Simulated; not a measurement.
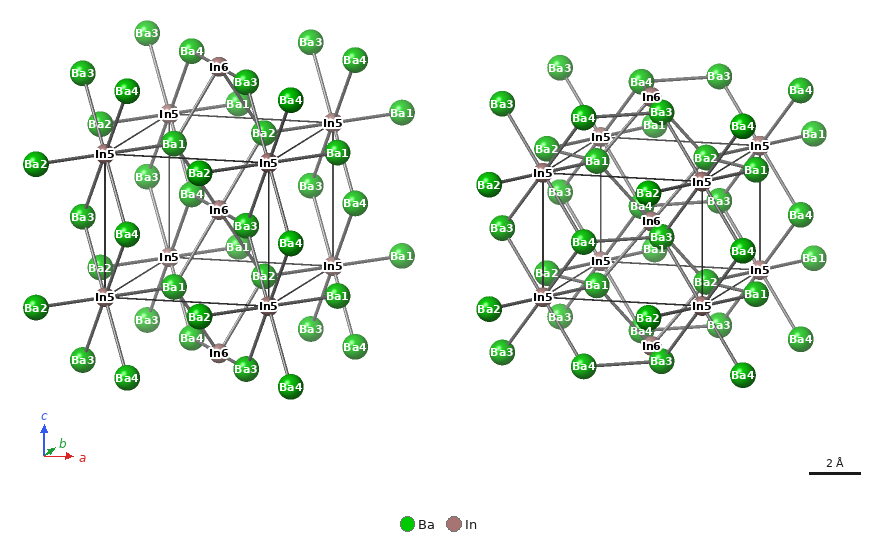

Two geometries of a crystal of Ba₂In (built on the marcasite_58 type) (coarse preliminary run), drawn at one scale. One is the start of a relaxation, the other its converged end. A ball-and-stick model of the cell of the calculation, seen slightly off an axis.

Theory: DFT PBE, scalar-relativistic, plane waves, PAW. (plane-wave cutoff 420 eV; k-point mesh 4 × 2 × 4; occupations gaussian; smearing width 0.1 eV; no spin polarisation; cell and atoms relaxed; force threshold 0.04 eV/Å; at most 70 steps)

Which one is relaxed?

Answer. The left one is the relaxed one. Case: marcasite type (Pnnm, No. 58). Over 5 accepted moves (6 points after the start) the energy falls by 315 meV per atom. The largest force component goes from 0.53 to 0.015 eV/Å. Pressure: 5.37 GPa at the start and 0.08 GPa at the end. At 1 point the geometry stayed and the basis and grid were re-selected for the new cell (energy shift of 2.7 meV per atom at most each time). The largest moves relative to the cell, 0.80 Å, are those of Ba1, Ba2, Ba3 and Ba4. Ba1 goes along [2 −1 0]. In stays in place. Cell: a 6.516 → 6.692 Å (+2.7 %), b 7.952 → 8.867 Å (+11.5 %), c 4.964 → 5.720 Å (+15.2 %). Volume +31.9 %. Some distances before and after: Ba1–Ba2 3.247 → 5.031 Å, Ba1–In6 3.302 → 3.538 Å, Ba1–In5 3.282 → 3.481 Å. Bonds break: Ba1–Ba2 (3.25 → 5.03 Å), Ba3–Ba4 (3.25 → 5.03 Å). Among the angles between lasting bonds that change: In6–Ba2–In6 97.5° → 107.9°, Ba1–In6–Ba2 82.5° → 72.1°, Ba1–In6–Ba1 97.5° → 107.9°. The space group stays Pnnm (No. 58). The run took 120 s on 1 thread of Intel(R) Xeon(R) Platinum 8488C (Sapphire Rapids), with other jobs on the host, peak memory 0.64 GiB.

Limits of the set-up: the k-point mesh is coarse for a cell with partly filled bands.
